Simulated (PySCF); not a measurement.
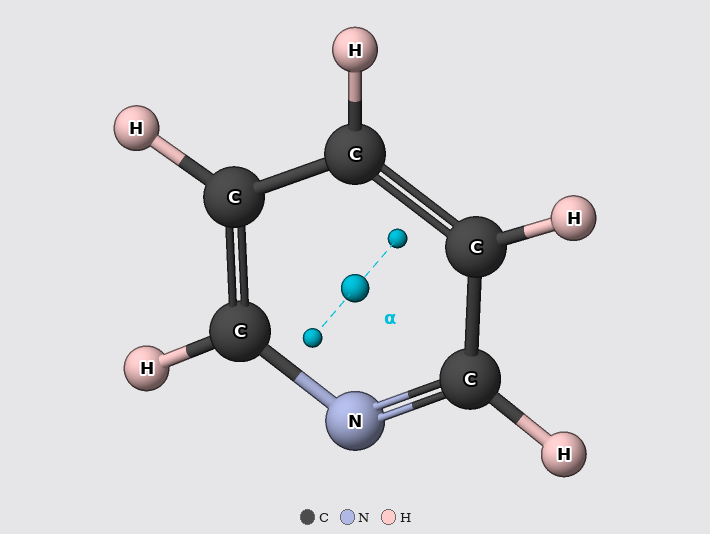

The small points mark where nucleus-independent chemical shifts (NICS) were computed: at the centre of each lettered ring and 1 Å above and below it. The computed structure is the end point of a PBE0-D3(BJ)/def2-SVP optimisation. No frequency run is at hand to confirm it as a minimum. Properties computed with GIAO PBE0/pcSseg-1 NMR shielding, non-relativistic, gas phase (PySCF 2.14.0).

Give NICS(0), NICS(1) and the out-of-plane component NICS(1)zz for each ring (means of the two sides).

| ring | members | NICS(0) | NICS(1) | NICS(1)zz |
| --- | --- | --- | --- | --- |
| α | C5N | −7.4 | −11.3 | −29.0 |

Values in ppm.

Question. What do the values say about the ring currents?

Answer. Ring α: diatropic, as in an aromatic ring. NICS is one index among several.

The PBE0/pcSseg-1 NMR shielding run behind this (11 atoms in its input) took 7.1 s of wall time on one thread (processor not recorded).
